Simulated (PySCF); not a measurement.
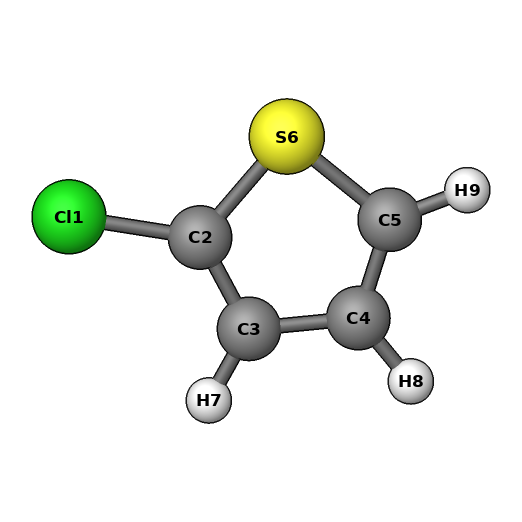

The questions are on Mulliken charges. The geometry was computed by an optimisation with GFN2-xTB. No frequency run is at hand to confirm it as a minimum. Properties computed with PBE0/pcSseg-1, gas phase (PySCF 2.14.0).

### Which atom carries the highest charge (most positive or least negative)?

S6 (0.33 e).

### And the lowest?

C2 (−0.35 e).

Give the Mulliken charges atom by atom.

```tsv
atom	value (e)
Cl1	−0.04
C2	−0.35
C3	0.05
C4	−0.06
C5	−0.27
S6	0.33
H7	0.10
H8	0.10
H9	0.13
```

Mulliken values depend strongly on the basis set and can even reverse the polarity of a bond.

Time and hardware: the PBE0/pcSseg-1 NMR shielding run behind this (9 atoms in its input) needed 13 s of wall time on one thread (processor not recorded).
